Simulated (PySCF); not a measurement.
```xyz
6
charge 0, multiplicity 1
Ge    0.0000    0.0000   -0.1960
S     0.0000    0.0000    1.8262
O     1.3082   -0.2847   -1.3188
O    -1.3082    0.2847   -1.3188
H     2.1346   -0.4646   -0.8527
H    -2.1346    0.4646   -0.8527
```

The computed structure is the end point of a PBE0/def2-SVP optimisation.

Work out the structure from the coordinates.

Formula GeH₂O₂S. SMILES: `[OH][Ge]([OH])=[S]`. The point group is C2v. All atoms lie on one plane. Coordination: 1 Ge trigonal planar; 2 O bent.

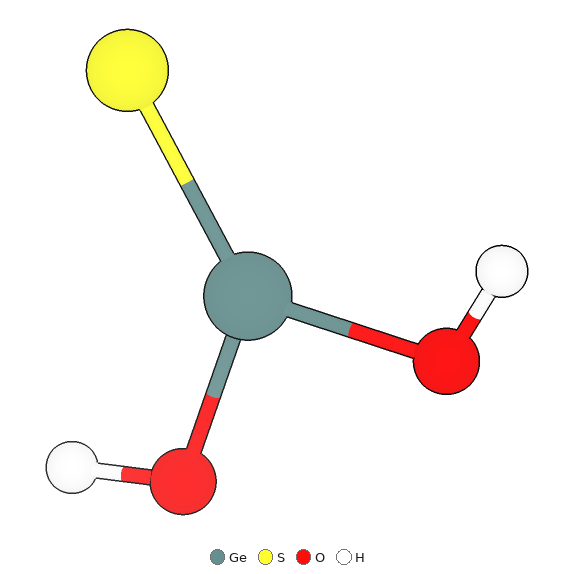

The calculation behind this (6 atoms in its input) took 26 s on 4 threads (processor not recorded).
